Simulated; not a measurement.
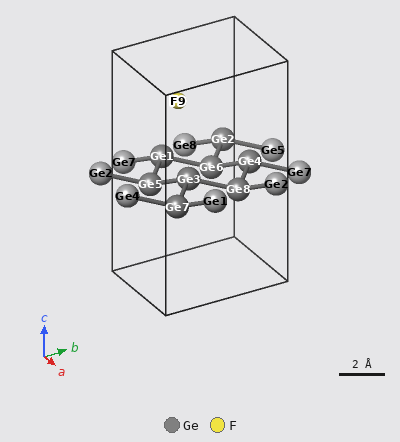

**Figure 1.** The structure (ball-and-stick view of the cell of the calculation, with the vacuum cut short, seen slightly off an axis; neighbours outside the cell are drawn fainter; atoms are numbered from 1 in the order of the input). An atom can appear more than once, as a periodic image.

Run report: Ge8F, single-point calculation (part 1 of 2)

Ge8F (slab, 9 atoms in the cell), computed with DFT PBE+D3(BJ), scalar-relativistic, plane waves, PAW, PAW set soft_1, spin-polarised.

Figures and captions count atoms from 1; the log counts them from 0 in places.

## Log
```
Engine: dft, x86_64-unknown-linux-gnu
Pseudopotentials: kind: paw
Pseudopotential: Ge, paw, valence charge 14, recommended cutoff 420 eV (normal), [file]
Pseudopotential: F, paw, valence charge 7, recommended cutoff 420 eV (normal), [file]
Functional definition: PBE
  parameter kappa = 0.804
  parameter beta = 0.06672455060314922
  exchange = pbe_x(kappa = kappa, mu = beta*pi^2/3)
  correlation = pbe_c(beta = beta)
Crystal: 9 atoms, lattice volume = 996.918 Å³
Basis set: ecut = 420 eV, 19589 PW (Γ), exchange–correlation on 108×108×240 points (8 copies of the dense FFT grid, shifted against one another)
Bands: 72, of which v1, the nominal top of the filled ones, is band 60 counted from 1 (59 counted from 0)
Symmetry: 2 space group operations
k-points: 13 of 36 (time reversal used)
Non-local potential: Ge, projectors of the file, l = 0: 2, l = 1: 2, l = 2: 3, l = 3: 1
Non-local potential: F, projectors of the file, l = 0: 2, l = 1: 2, l = 2: 1
PAW form: soft (Blöchl's): semilocal exchange-correlation on the pseudo side does not see the compensation charge
PAW one-centre angular grid: Ge, 590 points (default); XC on 64 Gauss nodes
PAW one-centre angular grid: F, 110 points (default); XC on 64 Gauss nodes
Initial density: superposition of atomic densities (neutral atoms: chi_scale 0, normalization atom)
Starting moments: Σ|m| = 1 μB on 1 of 9 sites
Initial wavefunctions: pseudopotential atomic-orbital guess
Functional: x = pbe(κ = 0.804, μ = 0.2195149727645171), c = pbe(β = 0.06672455060314922)
SCF iter   1: F=—  HF=-35166.437985 eV  |F-HF|=—  |Δ(HF+E_count)|=         —  Δρ=2.34e-2 (↑7.02e-3 ↓2.34e-2)  dr2=9.51e0  dr2_m=1.13e0  M=0.015 μB ∫|m|=0.152 μB  β_m=0.30  ethr=3.10e-3  p=0.000 e·Å  D=7.14e-7 V/Å  ΔV_dip=-0.00 eV  dr2_dipole=5.79e-1  V_vac-E_F(+/−)=6.26/6.26 eV  ⟨swp⟩=7.8  Hψ=7486  notcnv=0  defer=8
efield: sawtooth ramp at fractional position 0.7944 (placed from the atoms, in the widest stretch of the axis that holds none; the zero of the levels goes with the place), width 0.0400; the density the first Hamiltonian is built on has a dipole p = 0.000 e·Å; the dipole correction subtracts the counter field D = 7.14e-7 V/Å, which shifts the + side's vacuum level by -0.00 eV against the − side's; the planar-averaged density in the ramp window peaks in size at 6.3e-7 e/Å³
preconditioner: auto → LDOS  [metal: Δε(μ)=0.164 eV  Ē_g=8.192 eV  σ=0.100 eV  W_gap=0.49  n_scr=124 (ndim 8)  ℏωp=7.2 eV  f_vac=0.708  D(μ)=1.76/eV (n_scr^D=2)]
spin=Collinear: LDOS preconditioning applied to the charge; magnetization (m = ρ↑ − ρ↓) channel mixes plain (no charge-response kernel on spin).
SCF iter   2: F=—  HF=-35164.235891 eV  |F-HF|=—  |Δ(HF+E_count)|=    2.20e0  Δρ=1.04e-2 (↑7.37e-3 ↓1.04e-2)  dr2=1.94e0  dr2_m=4.63e-1  M=0.094 μB ∫|m|=0.221 μB  β_m=0.30  ethr=3.10e-3  p=-0.347 e·Å  D=-6.30e-2 V/Å  ΔV_dip=1.12 eV  dr2_dipole=1.37e-1  V_vac-E_F(+/−)=6.80/5.68 eV  ⟨swp⟩=2.3  Hψ=2887  notcnv=0  defer=112  κ⁻¹=1.0e0(r=1)
SCF iter   3: F=—  HF=-35164.208636 eV  |F-HF|=—  |Δ(HF+E_count)|=   2.73e-2  Δρ=1.62e-2 (↑8.54e-3 ↓1.62e-2)  dr2=7.57e0  dr2_m=1.89e-1  M=0.905 μB ∫|m|=0.976 μB  β_m=1.00  ethr=1.63e-3  p=-0.634 e·Å  D=-1.15e-1 V/Å  ΔV_dip=2.05 eV  dr2_dipole=4.45e-1  V_vac-E_F(+/−)=6.78/4.73 eV  ⟨swp⟩=2.8  Hψ=2683  notcnv=0  defer=111  κ⁻¹=2.1e-2(r=2)
SCF iter   4: F=—  HF=-35163.872880 eV  |F-HF|=—  |Δ(HF+E_count)|=   3.36e-1  Δρ=1.05e-2 (↑7.63e-3 ↓1.05e-2)  dr2=7.90e-1  dr2_m=6.58e-1  M=0.178 μB ∫|m|=0.314 μB  β_m=0.30  ethr=1.63e-3  p=-0.465 e·Å  D=-8.45e-2 V/Å  ΔV_dip=1.50 eV  dr2_dipole=6.74e-2  V_vac-E_F(+/−)=6.84/5.33 eV  ⟨swp⟩=2.1  Hψ=2695  notcnv=0  defer=108  κ⁻¹=2.7e-3(r=3)
SCF iter   5: F=—  HF=-35163.869053 eV  |F-HF|=—  |Δ(HF+E_count)|=   3.83e-3  Δρ=7.90e-3 (↑4.01e-3 ↓7.90e-3)  dr2=2.68e-1  dr2_m=3.20e-1  M=0.204 μB ∫|m|=0.314 μB  β_m=0.30  ethr=6.64e-4  p=-0.615 e·Å  D=-1.12e-1 V/Å  ΔV_dip=1.99 eV  dr2_dipole=2.28e-2  V_vac-E_F(+/−)=6.91/4.92 eV  ⟨swp⟩=2.1  Hψ=2538  notcnv=0  defer=117  κ⁻¹=6.7e-5(r=4)
SCF iter   6: F=—  HF=-35163.900806 eV  |F-HF|=—  |Δ(HF+E_count)|=   3.18e-2  Δρ=5.57e-3 (↑2.87e-3 ↓5.57e-3)  dr2=1.16e-1  dr2_m=1.62e-1  M=0.219 μB ∫|m|=0.314 μB  β_m=0.30  ethr=2.25e-4  p=-0.649 e·Å  D=-1.18e-1 V/Å  ΔV_dip=2.09 eV  dr2_dipole=9.72e-3  V_vac-E_F(+/−)=6.98/4.88 eV  ⟨swp⟩=1.2  Hψ=1867  notcnv=0  defer=117  κ⁻¹=3.2e-5(r=5)
SCF iter   7: F=—  HF=-35163.917303 eV  |F-HF|=—  |Δ(HF+E_count)|=   1.65e-2  Δρ=4.09e-3 (↑2.07e-3 ↓4.09e-3)  dr2=6.01e-2  dr2_m=8.58e-2  M=0.221 μB ∫|m|=0.306 μB  β_m=0.61  ethr=9.76e-5  p=-0.669 e·Å  D=-1.21e-1 V/Å  ΔV_dip=2.16 eV  dr2_dipole=4.85e-3  V_vac-E_F(+/−)=7.01/4.85 eV  ⟨swp⟩=1.1  Hψ=1851  notcnv=0  defer=117
Mixer restart at iter 7: flushing history
spin-set hold released at iteration 7 (site moments contracting): the magnetisation degrees of freedom join the quasi-Newton model from the next iteration; the mixer history was flushed
SCF iter   8: F=—  HF=-35163.931713 eV  |F-HF|=—  |Δ(HF+E_count)|=   1.44e-2  Δρ=2.45e-3 (↑7.62e-4 ↓2.45e-3)  dr2=4.97e-2  dr2_m=2.29e-2  M=0.198 μB ∫|m|=0.275 μB  β_m=0.48  ethr=5.05e-5  p=-0.675 e·Å  D=-1.23e-1 V/Å  ΔV_dip=2.18 eV  dr2_dipole=4.27e-3  V_vac-E_F(+/−)=7.03/4.85 eV  ⟨swp⟩=2.0  Hψ=2036  notcnv=0  defer=116
density mixer auto → msr1: a metal under ldos (density of states about μ 0.53 of a free-electron gas's, 124 screened modes)
SCF iter   9: F=—  HF=-35163.924963 eV  |F-HF|=—  |Δ(HF+E_count)|=   6.75e-3  Δρ=7.08e-4 (↑4.78e-4 ↓7.08e-4)  dr2=1.78e-2  dr2_m=6.13e-4  M=0.160 μB ∫|m|=0.220 μB  β_m=0.74  ethr=4.18e-5  p=-0.692 e·Å  D=-1.26e-1 V/Å  ΔV_dip=2.23 eV  dr2_dipole=1.67e-3  V_vac-E_F(+/−)=7.06/4.83 eV  ⟨swp⟩=2.0  Hψ=2133  notcnv=0  defer=117
SCF iter  10: F=—  HF=-35163.934321 eV  |F-HF|=—  |Δ(HF+E_count)|=   9.36e-3  Δρ=4.26e-4 (↑1.66e-4 ↓4.26e-4)  dr2=3.32e-3  dr2_m=2.66e-4  M=0.123 μB ∫|m|=0.167 μB  β_m=0.79  ethr=1.50e-5  p=-0.711 e·Å  D=-1.29e-1 V/Å  ΔV_dip=2.30 eV  dr2_dipole=1.81e-4  V_vac-E_F(+/−)=7.10/4.81 eV  ⟨swp⟩=2.0  Hψ=2237  notcnv=0  defer=117
SCF iter  11: F=—  HF=-35163.936347 eV  |F-HF|=—  |Δ(HF+E_count)|=   2.03e-3  Δρ=1.03e-4 (↑7.33e-5 ↓1.03e-4)  dr2=3.67e-5  dr2_m=5.40e-5  M=0.097 μB ∫|m|=0.130 μB  β_m=0.90  ethr=2.79e-6  p=-0.716 e·Å  D=-1.30e-1 V/Å  ΔV_dip=2.31 eV  dr2_dipole=1.22e-7  V_vac-E_F(+/−)=7.11/4.80 eV  ⟨swp⟩=2.0  Hψ=2142  notcnv=0  defer=115
SCF iter  12: F=—  HF=-35163.937055 eV  |F-HF|=—  |Δ(HF+E_count)|=   7.08e-4  Δρ=6.48e-5 (↑4.21e-5 ↓6.48e-5)  dr2=1.72e-5  dr2_m=2.34e-5  M=0.086 μB ∫|m|=0.114 μB  β_m=0.95  ethr=3.08e-8  p=-0.716 e·Å  D=-1.30e-1 V/Å  ΔV_dip=2.31 eV  dr2_dipole=8.52e-8  V_vac-E_F(+/−)=7.11/4.80 eV  ⟨swp⟩=3.0  Hψ=3568  notcnv=0  defer=115
SCF iter  13: F=—  HF=-35163.937100 eV  |F-HF|=—  |Δ(HF+E_count)|=   4.50e-5  Δρ=4.97e-5 (↑4.97e-5 ↓3.85e-5)  dr2=1.37e-5  dr2_m=1.65e-5  M=0.075 μB ∫|m|=0.099 μB  β_m=0.97  ethr=1.45e-8  p=-0.716 e·Å  D=-1.30e-1 V/Å  ΔV_dip=2.31 eV  dr2_dipole=1.23e-8  V_vac-E_F(+/−)=7.11/4.80 eV  ⟨swp⟩=2.5  Hψ=3422  notcnv=0  defer=115
SCF iter  14: F=—  HF=-35163.937158 eV  |F-HF|=—  |Δ(HF+E_count)|=   5.87e-5  Δρ=6.60e-5 (↑6.60e-5 ↓1.75e-5)  dr2=4.79e-5  dr2_m=1.20e-5  M=0.059 μB ∫|m|=0.076 μB  β_m=0.89  ethr=1.15e-8  p=-0.716 e·Å  D=-1.30e-1 V/Å  ΔV_dip=2.31 eV  dr2_dipole=1.91e-6  V_vac-E_F(+/−)=7.11/4.80 eV  ⟨swp⟩=3.0  Hψ=3603  notcnv=0  defer=115
SCF iter  15: F=—  HF=-35163.937209 eV  |F-HF|=—  |Δ(HF+E_count)|=   5.09e-5  Δρ=6.15e-5 (↑6.15e-5 ↓8.47e-6)  dr2=5.39e-5  dr2_m=7.85e-6  M=0.031 μB ∫|m|=0.039 μB  β_m=0.23  ethr=1.15e-8  p=-0.717 e·Å  D=-1.30e-1 V/Å  ΔV_dip=2.31 eV  dr2_dipole=4.19e-6  V_vac-E_F(+/−)=7.12/4.80 eV  ⟨swp⟩=3.0  Hψ=3623  notcnv=0  defer=115
SCF iter  16: F=—  HF=-35163.937159 eV  |F-HF|=—  |Δ(HF+E_count)|=   5.01e-5  Δρ=3.01e-5 (↑3.01e-5 ↓2.48e-5)  dr2=6.72e-6  dr2_m=5.24e-6  M=0.018 μB ∫|m|=0.022 μB  β_m=0.81  ethr=1.15e-8  p=-0.717 e·Å  D=-1.30e-1 V/Å  ΔV_dip=2.31 eV  dr2_dipole=5.65e-7  V_vac-E_F(+/−)=7.12/4.80 eV  ⟨swp⟩=2.9  Hψ=2422  notcnv=0  defer=115
SCF iter  17: F=—  HF=-35163.937221 eV  |F-HF|=—  |Δ(HF+E_count)|=   6.16e-5  Δρ=2.17e-5 (↑2.17e-5 ↓1.19e-5)  dr2=7.52e-6  dr2_m=1.27e-6  M=-0.006 μB ∫|m|=0.010 μB  β_m=0.91  ethr=5.65e-9  p=-0.717 e·Å  D=-1.30e-1 V/Å  ΔV_dip=2.31 eV  dr2_dipole=3.91e-7  V_vac-E_F(+/−)=7.12/4.80 eV  ⟨swp⟩=3.0  Hψ=3826  notcnv=0  defer=115
SCF iter  18: F=—  HF=-35163.937228 eV  |F-HF|=—  |Δ(HF+E_count)|=   7.63e-6  Δρ=7.06e-6 (↑7.06e-6 ↓6.31e-6)  dr2=1.49e-7  dr2_m=2.98e-7  M=-0.012 μB ∫|m|=0.017 μB  β_m=0.88  ethr=5.65e-9  p=-0.717 e·Å  D=-1.30e-1 V/Å  ΔV_dip=2.31 eV  dr2_dipole=3.61e-9  V_vac-E_F(+/−)=7.12/4.80 eV  ⟨swp⟩=2.7  Hψ=2348  notcnv=0  defer=115
SCF iter  19: F=—  HF=-35163.937231 eV  |F-HF|=—  |Δ(HF+E_count)|=   2.85e-6  Δρ=6.29e-6 (↑6.29e-6 ↓4.61e-6)  dr2=1.14e-6  dr2_m=3.16e-8  M=-0.004 μB ∫|m|=0.005 μB  β_m=0.88  ethr=8.40e-11  p=-0.717 e·Å  D=-1.30e-1 V/Å  ΔV_dip=2.31 eV  dr2_dipole=7.21e-8  V_vac-E_F(+/−)=7.12/4.80 eV  ⟨swp⟩=23.0  Hψ=16767  notcnv=0
SCF iter  20: F=—  HF=-35163.937232 eV  |F-HF|=—  |Δ(HF+E_count)|=   5.43e-7  Δρ=3.49e-6 (↑3.49e-6 ↓2.69e-6)  dr2=3.84e-7  dr2_m=1.53e-8  M=-0.003 μB ∫|m|=0.004 μB  β_m=0.94  ethr=1.26e-10  p=-0.717 e·Å  D=-1.30e-1 V/Å  ΔV_dip=2.31 eV  dr2_dipole=2.55e-8  V_vac-E_F(+/−)=7.12/4.80 eV  ⟨swp⟩=2.3  Hψ=3329  notcnv=0
SCF iter  21: F=—  HF=-35163.937232 eV  |F-HF|=—  |Δ(HF+E_count)|=   1.42e-7  Δρ=1.13e-6 (↑1.13e-6 ↓9.13e-7)  dr2=1.11e-8  dr2_m=7.19e-9  M=-0.002 μB ∫|m|=0.002 μB  β_m=0.97  ethr=8.40e-11  p=-0.717 e·Å  D=-1.30e-1 V/Å  ΔV_dip=2.31 eV  dr2_dipole=5.88e-10  V_vac-E_F(+/−)=7.12/4.80 eV  ⟨swp⟩=9.6  Hψ=11872  notcnv=0
SCF iter  22: F=—  HF=-35163.937232 eV  |F-HF|=—  |Δ(HF+E_count)|=   8.03e-8  Δρ=4.20e-7 (↑2.51e-7 ↓4.20e-7)  dr2=1.97e-9  dr2_m=5.84e-10  M=-0.000 μB ∫|m|=0.000 μB  β_m=0.89  ethr=9.37e-12  p=-0.717 e·Å  D=-1.30e-1 V/Å  ΔV_dip=2.31 eV  dr2_dipole=1.23e-12  V_vac-E_F(+/−)=7.12/4.80 eV  ⟨swp⟩=10.9  Hψ=11928  notcnv=0
SCF iter  23: F=—  HF=-35163.937232 eV  |F-HF|=—  |Δ(HF+E_count)|=   1.17e-8  Δρ=1.76e-7 (↑1.76e-7 ↓1.56e-7)  dr2=5.38e-10  dr2_m=1.75e-10  M=0.000 μB ∫|m|=0.000 μB  β_m=0.83  ethr=1.66e-12  p=-0.717 e·Å  D=-1.30e-1 V/Å  ΔV_dip=2.31 eV  dr2_dipole=1.47e-12  V_vac-E_F(+/−)=7.12/4.80 eV  ⟨swp⟩=9.2  Hψ=10965  notcnv=0
SCF iter  24: F=-35163.937232 eV  HF=-35163.937232 eV  |F-HF|=1.46e-9  |Δ(HF+E_count)|=   2.24e-8  Δρ=1.13e-7 (↑1.13e-7 ↓7.60e-8)  dr2=1.22e-10  dr2_m=4.67e-11  M=0.000 μB ∫|m|=0.000 μB  ethr=1.00e-12  p=-0.717 e·Å  D=-1.30e-1 V/Å  ΔV_dip=2.31 eV  dr2_dipole=2.81e-12  V_vac-E_F(+/−)=7.12/4.80 eV  ⟨swp⟩=9.5  Hψ=9525  notcnv=0
SCF 1 converged in 24 iterations: F = -35163.937232 eV  dr2 = 1.22e-10
  greatest PAW one-centre occupation: 0.998 electrons in one spin orbital (limit 2), on the Ge atom at site 0 (counted from 0), in its partial waves of l = 2
```

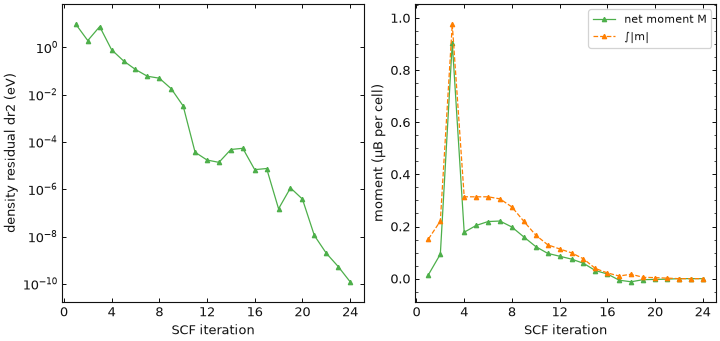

**Figure 2.** Convergence of the self-consistent field: density residual dr2 and magnetic moment against the SCF iteration. The residual falls unevenly and jumps up by a factor of two or more 3 times on the way down. The net moment starts and ends at 0.0 μB per cell, with excursions between 0.0 and 0.9 on the way, and ∫|m| falls to zero.

```
WARN: the starting moments were not kept: the SCF closed with an absolute magnetisation of 9.1e-5 μB, where they sum to 1 μB in size (1 site). That is at most 0.1 of that sum. Measured as dr2_m measures the in/out step, that magnetisation stands 2.8e-9 eV from none, at or under the dr2_threshold of 1.0e-7 eV: it is no larger than a step whose dr2_m would equal this threshold. The system may hold no moment; this SCF shows only that its start led to no more than that. To try another start: raise the starting moments (crystal.atoms[].spin, magnetization.per_species, magnetization.initial_magnetization, or on a non-collinear deck that types none of these the spinor_matrix: blocks that start its atoms; where the total moment is fixed, keep their sum and leave initial_magnetization as it is; typed ones take the place of any that the run laid by itself, positive ones on a crystal's lanthanoids without a Hubbard term where scf.initial_density.shell_occupations: [] is typed) or, if the notice of its spin-set hold's release reads "site moments contracting" or "site moments show no strong build", lengthen the hold (scf.mixing.spin_hold: { on: { confirm: 4 } }). Each may lead to a state that holds a moment. A second SCF, from the converged charge density, with the starting moments and any scf.initial_density.shell_occupations laid on it anew, would have followed, and was not run: the deck does not ask for one (magnetization.retry_lost_moments is false, the default). To let it run, set magnetization.retry_lost_moments: true and run the deck again, where that key's refused combinations let it; where memory then withholds it, that run's warning says so.
WARN: The output density's exchange-correlation potential varies sharply where the density is thin. Do not read a vacuum level from v_tot or v_xc, or from such a field of the output density. On a cell that repeats whose density bears no net charge and no dipole along the vacuum's axis use v_es (v_loc + v_h of the components); under efield.dipole_correction with no amplitude use v_es + v_field, which holds any external_charges[].barrier, or the levels of the report's work_function block, which leave it out; under a non-zero efield.amplitude the vacuum is tilted and has no level; on a cell that repeats and bears such a dipole with no correction it is tilted too, and efield.dipole_correction with no amplitude gives each side of its ramp a level where efield: is served; in a cell that repeats whose density bears a net charge (total_charge, or a fill off its count) it is curved and has none; of a slab under crystal.periodic whose density bears no net charge use v_es, which has a level on each side, short of where the two are joined; of another it falls or rises all the way out and has none; of a slab beside external_charges read slab_vacuum_level instead, which it has where they leave it neutral. The grid or the basis barely resolves most such structure, and the values can differ between equally converged runs; as a rule a tighter scf.convergence.dr2_threshold does not remove it. Where the density itself ripples (under the LDA too) a higher basis.ecutwfc lessens it. The files hold the spikes' plane waves up to the density's cutoff. Files: v_tot_of_output_density and the like, and their columns of v_z.tsv (output.write_potential); v_xc_of_output_density and the like, and their columns of v_comp_z.tsv (output.write_potential_components). Measured: with its Gaussian average of σ = 0.25 Å subtracted twice, the exchange-correlation potential is over 0.1 eV at 192 of the grid points where the equally averaged density (valence and model cores) is under 1e-3 e/Å³, and 0.273 eV at the most among them, at an averaged density of 9.0e-4 e/Å³. The input density's (outcome.potential() and, of a run that writes arrays, v_tot and v_xc) is over 0.1 eV, so measured, at 192 points of its own thin density, 0.273 eV at the most. See output.write_potential in the manual, Limitations
SCF converged after 24 iterations
Magnetization: 0.0001 μB (59.5000 up, 59.5000 down)
Absolute magnetization: 0.0001 μB (∫|ρ↑−ρ↓|, with the PAW one-centre terms)
Spin contamination: 0.0000 ħ² per cell (⟨S²⟩ above its minimum at these occupations)
```
